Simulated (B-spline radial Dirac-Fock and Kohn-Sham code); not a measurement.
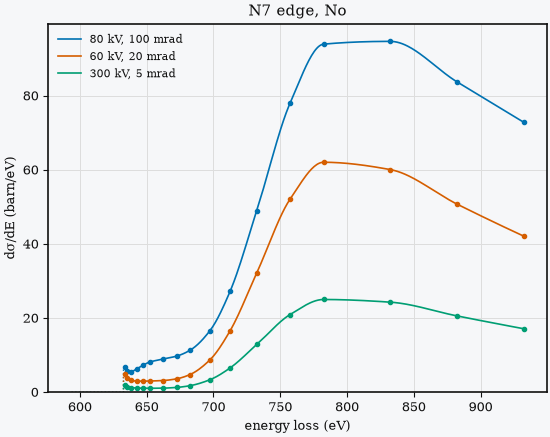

Fig. 1. Energy-differential cross section of an inner-shell edge in electron energy loss, for the beam voltage and collection angle in the key. The figure is for atomic No, N7 (4f7/2) edge at 632.4 eV (a computed orbital energy). The calculation used the first Born approximation on oscillator strengths in a Dirac–Hartree–Slater potential with a Latter tail, continuum alone (no white lines or fine structure) (a radial B-spline solver).

Summarise the result.

The spectrum shows a delayed maximum about 200 eV above the edge: 6.8 b/eV just above threshold, 95 b/eV at most and 73 b/eV 300 eV higher, for 80 kV, 100 mrad. Integrated over the first 100 eV that is 1690 b. For 60 kV, 20 mrad the peak is 62 b/eV. For 300 kV, 5 mrad the peak is 25 b/eV.
